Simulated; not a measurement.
**InCl2O (SMILES [O][In]([Cl])[Cl]): methods side by side**

InCl2O has 4 atoms, charge 0, and is taken as a doublet. SMILES: `[O][In]([Cl])[Cl]`. Geometry: optimised at wB97X-V/def2-SVP.

Quantity: the adiabatic ionisation energy (to the singlet cation, shapes relaxed at wB97X-V/def2-SVP, no zero-point term), in eV. The values are calculated.

```csv
level,kind,program,value (eV),less CCSD(T)/def2-SVP,CPU time (all runs)
UHF/def2-SVP (core potential),Hartree–Fock,unnamed code,10.45,+1.02,7.3 s
USVWN5/def2-SVP (core potential),LDA,unnamed code,8.93,-0.50,4.5 s
U-r2SCAN/def2-SVP (core potential),meta-GGA,unnamed code,9.76,+0.33,15 s
UPBE0-D4/def2-SVP (core potential),global hybrid,unnamed code,9.69,+0.26,8.9 s
U-wB97M-V/def2-SVP (core potential),range-separated hybrid,unnamed code,9.61,+0.18,33 s
UB2PLYP/def2-SVP (core potential),double hybrid,unnamed code,9.47,+0.04,13 s
RPA@PBE/def2-SVP (core potential),RPA,unnamed code,9.48,+0.05,16 s
UMP2/def2-SVP (core potential),perturbation theory,unnamed code,9.25,-0.18,8 s
UCCSD(T)/def2-SVP (core potential),coupled cluster or CI,unnamed code,9.43,0.00,19 s
```

UCCSD(T)/def2-SVP (core potential) is the highest level here, not the true value. Spin-orbit coupling, which can split open shells on such heavy atoms by tenths of an eV, is left out. The values span 8.93 to 10.45 eV. In the correlated wave-function rows the outer d shell of In is correlated, in sets not made for it. Times are those of the runs behind each value, whatever else they computed, on shared processors: orders of magnitude only.

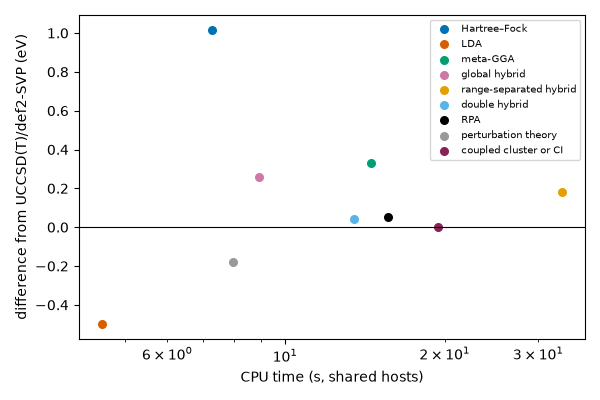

Difference from UCCSD(T)/def2-SVP against processor time, one point a level.

Hardware for the timed run behind this: one thread of Intel Xeon Platinum 8488C (Sapphire Rapids). The host was shared, and the program was a development build.
